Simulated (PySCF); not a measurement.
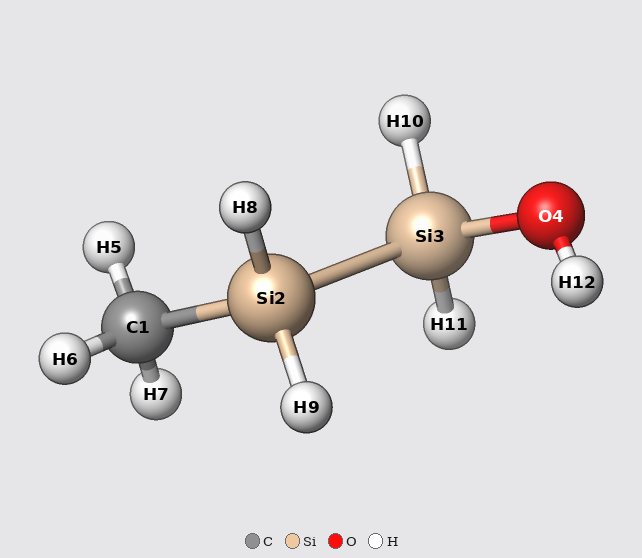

The computed structure is the end point of a PBE0-D3(BJ)/def2-SVP optimisation. No frequency run is at hand to confirm it as a minimum. Properties computed with B3LYP/pcJ-1 indirect spin-spin coupling, non-relativistic, gas phase (PySCF 2.14.0). Isotopes: 13C, 1H, 17O, 29Si.

Give the spin–spin coupling constants of these pairs, with the number of bonds between them: C1/Si2, Si2/Si3, Si3/H11, Si3/O4, Si3/H10, C1/Si3, Si2/H6, Si2/H11, Si3/H5.

```json
{"pair": "C1, Si2", "bonds apart": "1", "J (Hz)": "−44.7"}
{"pair": "Si2, Si3", "bonds apart": "1", "J (Hz)": "84.0"}
{"pair": "Si3, H11", "bonds apart": "1", "J (Hz)": "−206.2"}
{"pair": "Si3, O4", "bonds apart": "1", "J (Hz)": "−34.7"}
{"pair": "Si3, H10", "bonds apart": "1", "J (Hz)": "−234.0"}
{"pair": "C1, Si3", "bonds apart": "2", "J (Hz)": "−6.7"}
{"pair": "Si2, H6", "bonds apart": "2", "J (Hz)": "7.4"}
{"pair": "Si2, H11", "bonds apart": "2", "J (Hz)": "−21.6"}
{"pair": "Si3, H5", "bonds apart": "3", "J (Hz)": "−0.5"}
```

Run time: the B3LYP/pcJ-1 indirect spin-spin coupling run behind this (12 atoms in its input) took 24 s of wall time on one thread (processor not recorded).
